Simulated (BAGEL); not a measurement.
# NH2 (SMILES [NH2]): FCI/3-21G (density fitting with qzvpp-jkfit)

What is the energy change on altering one bond length of NH2 at FCI/3-21G (density fitting with qzvpp-jkfit)? 

The results are computed with BAGEL 1.2.2.

1 further run of the same task is left out (set aside as unsound or not needed).

### 1 The structure to begin with

NH2: 3 atoms, total charge 0, spin state doublet. As SMILES, `[NH2]`. Geometry: relaxed at GFN2-xTB.

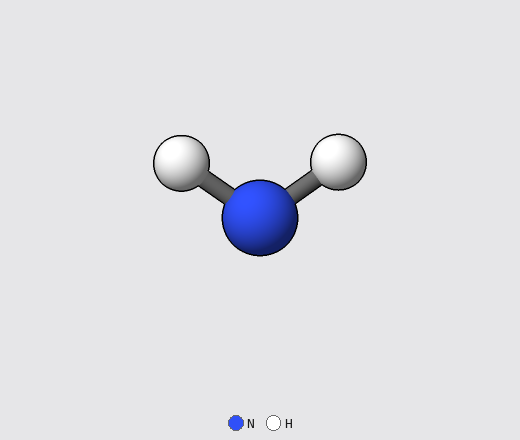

Viewed from a chosen angle; nitrogen blue, hydrogen white.

### 2 A single-point energy at FCI/3-21G (density fitting with qzvpp-jkfit)

Contents of job.json:

```json
{ "bagel": [

{
  "title": "molecule",
  "basis": "3-21g",
  "df_basis": "qzvpp-jkfit",
  "angstrom": true,
  "geometry": [
    { "atom": "N", "xyz": [       0.307180,      -0.182210,       0.151440 ] },
    { "atom": "H", "xyz": [       0.155580,       0.820260,       0.174790 ] },
    { "atom": "H", "xyz": [      -0.462760,      -0.638040,      -0.326220 ] }
  ]
},

{
  "title": "hf",
  "charge": 1
},

{
  "title": "fci",
  "nstate": 1,
  "ncore": 1,
  "nspin": 1
}

]}
```

The run is started by

```sh
BAGEL_NUM_THREADS=1 BAGEL job.json > job.out
```

What it wrote:

```text
* using 1 threads per process

  ===============================================================
  ===============================================================

  *** Geometry ***

  { "atom" : "N", "xyz" : [      0.580486,     -0.344327,      0.286180 ] },
  { "atom" : "H", "xyz" : [      0.294004,      1.550067,      0.330305 ] },
  { "atom" : "H", "xyz" : [     -0.874490,     -1.205721,     -0.616466 ] },

  Number of auxiliary basis functions:      113

  Since a DF basis is specified, we compute 2- and 3-index integrals:
    o Being stored without compression. Storage requirement is 0.000 GB

  Number of basis functions:       13
  Number of electrons      :        9

    * METHOD: MOLECULE                             0.01

  *** RHF ***

  === Nuclear Repulsion ===
     7.6232486403

      * DIIS with orbital gradients will be used.

  === RHF iteration (3-21g) ===
      0        -54.78939633          0.03784784           0.00
      1        -54.81953312          0.01021484           0.00
      2        -54.82112218          0.00187176           0.00
      3        -54.82124675          0.00041212           0.00
      4        -54.82125455          0.00005994           0.00
      5        -54.82125469          0.00000758           0.00
      6        -54.82125469          0.00000066           0.00
      7        -54.82125469          0.00000004           0.00
      8        -54.82125469          0.00000001           0.00
    * SCF iteration converged.

    * Permanent dipole moment:
           (    0.764982,    -0.453793,     0.377126) a.u.

    * METHOD: HF                                   0.02

  ---------------------------
        FCI calculation
  ---------------------------

  Performs exactly the same way as Knowles & Handy 1984 CPL

  o alpha-beta strings
      length:           715
  o size of the space
      determinant space:  108900
      spin-adapted space: 56628

  o single displacement lists (alpha)
      length:         17820
  o single displacement lists (beta)
      length:          6600
 Constructing space of all determinants that can formed by removing 1 electron from 4 alpha and 3 beta electrons.

 Space is made up of 4 determinants.
  o forming links

     guess   0:   closed 111.........         open ...1........

  === FCI iteration ===

      0  0       -55.18211729     1.98e-03      0.08
      1  0       -55.32026390     8.30e-04      0.07
      2  0       -55.34021892     2.43e-04      0.07
      3  0       -55.34173401     6.59e-05      0.07
      4  0       -55.34184064     1.72e-05      0.07
      5  0       -55.34184782     4.71e-06      0.07
      6  0       -55.34184839     1.38e-06      0.07
      7  0       -55.34184844     3.76e-07      0.07
      8  0       -55.34184844     1.03e-07      0.07
      9  0       -55.34184844     2.87e-08      0.07
     10  0       -55.34184844     7.80e-09      0.07
     11  0       -55.34184844     2.36e-09      0.07
     12  0       -55.34184844     6.32e-10      0.07
     13  0       -55.34184844     1.72e-10      0.07
     14  0 *     -55.34184844     4.68e-11      0.07

     * ci vector, state   0, <S^2> = 0.7500
       222a........     0.9525534601
       2a2a.b......     0.1293403824
       2b2a.a......    -0.1003861373
       a22ab.......     0.0808433993
       22aab.......    -0.0800173789
       22baa.......     0.0796833129
       22aa.....b..    -0.0595435606
       22ba.....a..     0.0501421593

    * METHOD: FCI                                  1.13

  ===============================================================
```

Wall time 1.3 s (1 thread of Arm Neoverse V2, shared host); peak memory 0.11 GiB.

### 3 The distorted shape at the same level

Contents of fci.json:

```json
{ "bagel" : [

{
  "title" : "molecule",
  "basis" : "3-21g",
  "df_basis" : "qzvpp-jkfit",
  "angstrom" : "true",
  "geometry" : [
    { "atom" : "N", "xyz" : [    1.231109,    0.364787,    0.724633 ] },
    { "atom" : "H", "xyz" : [    1.079509,    1.367257,    0.747983 ] },
    { "atom" : "H", "xyz" : [   -0.462760,   -0.638040,   -0.326220 ] }
  ]
},
{
  "title" : "hf",
  "charge" : 1
},
{
  "title" : "fci",
  "nstate" : 1,
  "ncore" : 1,
  "nspin" : 1
}

]}
```

The run is started by

```sh
BAGEL_NUM_THREADS=1 BAGEL fci.json > fci.out
```

What it wrote:

```text
* using 1 threads per process

  ===============================================================
  ===============================================================

  *** Geometry ***

  { "atom" : "N", "xyz" : [      2.326459,      0.689348,      1.369358 ] },
  { "atom" : "H", "xyz" : [      2.039976,      2.583741,      1.413483 ] },
  { "atom" : "H", "xyz" : [     -0.874490,     -1.205721,     -0.616466 ] },

  Number of auxiliary basis functions:      113

  Since a DF basis is specified, we compute 2- and 3-index integrals:
    o Being stored without compression. Storage requirement is 0.000 GB

  Number of basis functions:       13
  Number of electrons      :        9

    * METHOD: MOLECULE                             0.01

  *** RHF ***

  === Nuclear Repulsion ===
     5.5051955777

      * DIIS with orbital gradients will be used.

  === RHF iteration (3-21g) ===
      0        -54.63383907          0.02161184           0.00
      1        -54.64546646          0.00772661           0.00
      2        -54.64666914          0.00258098           0.00
      3        -54.64684847          0.00061578           0.00
      4        -54.64686935          0.00014597           0.00
      5        -54.64687069          0.00004586           0.00
      6        -54.64687081          0.00000861           0.00
      7        -54.64687081          0.00000152           0.00
      8        -54.64687081          0.00000033           0.00
      9        -54.64687081          0.00000012           0.00
     10        -54.64687081          0.00000002           0.00
     11        -54.64687081          0.00000001           0.00
    * SCF iteration converged.

    * Permanent dipole moment:
           (    1.779469,     0.251612,     1.017764) a.u.

    * METHOD: HF                                   0.02

  ---------------------------
        FCI calculation
  ---------------------------

  Performs exactly the same way as Knowles & Handy 1984 CPL

  o alpha-beta strings
      length:           715
  o size of the space
      determinant space:  108900
      spin-adapted space: 56628

  o single displacement lists (alpha)
      length:         17820
  o single displacement lists (beta)
      length:          6600
 Constructing space of all determinants that can formed by removing 1 electron from 4 alpha and 3 beta electrons.

 Space is made up of 4 determinants.
  o forming links

     guess   0:   closed 11..........         open ..111.......

  === FCI iteration ===

      0  0       -54.86745863     1.89e-03      0.08
      1  0       -55.12714223     1.36e-03      0.07
      2  0       -55.20550877     6.73e-04      0.08
      3  0       -55.22319602     2.99e-04      0.08
      4  0       -55.22739922     1.49e-04      0.07
      5  0       -55.22851577     8.27e-05      0.07
      6  0       -55.22876652     3.55e-05      0.07
      7  0       -55.22881035     1.43e-05      0.07
      8  0       -55.22881835     6.86e-06      0.07
      9  0       -55.22882046     3.47e-06      0.08
     10  0       -55.22882101     1.71e-06      0.08
     11  0       -55.22882113     8.07e-07      0.07
     12  0       -55.22882115     2.95e-07      0.07
     13  0       -55.22882116     9.46e-08      0.07
     14  0       -55.22882116     3.18e-08      0.07
     15  0       -55.22882116     1.05e-08      0.07
     16  0       -55.22882116     3.77e-09      0.07
     17  0       -55.22882116     1.28e-09      0.08
     18  0       -55.22882116     4.38e-10      0.07
     19  0       -55.22882116     1.49e-10      0.08
    ** throwing out 1 trial vectors **
     20  0 *     -55.22882116     4.68e-11      0.07

     * ci vector, state   0, <S^2> = 0.7500
       222.a.......    -0.6399237112
       22aba.......    -0.5392360508
       22.2a.......     0.3083392911
       22aab.......    -0.2964961259
       22baa.......    -0.2427399249
       2ba2a.......    -0.0588987431
       22ab....a...    -0.0540165658
       2a2.ab......     0.0534703358
       222.....a...    -0.0507038258

    * METHOD: FCI                                  1.59

  ===============================================================
```

It took 1.8 s on 1 thread of Arm Neoverse V2, shared host; peak memory 0.12 GiB.

### 4 Summary of results

At FCI/3-21G (density fitting with qzvpp-jkfit), 1 core orbital frozen:

| quantity | value |
| --- | --- |
| first shape: total energy | -55.34185 Eh |
| distorted shape: total energy | -55.22882 Eh |
| energy change with the N1–H3 bond stretched from 1.014 to 2.231 Å | 3.076 eV |

What this shows: With the N1–H3 bond stretched from 1.014 to 2.231 Å the energy rises by 3.08 eV (71 kcal/mol). The first shape isn't relaxed at this level, so the change isn't measured from a minimum.
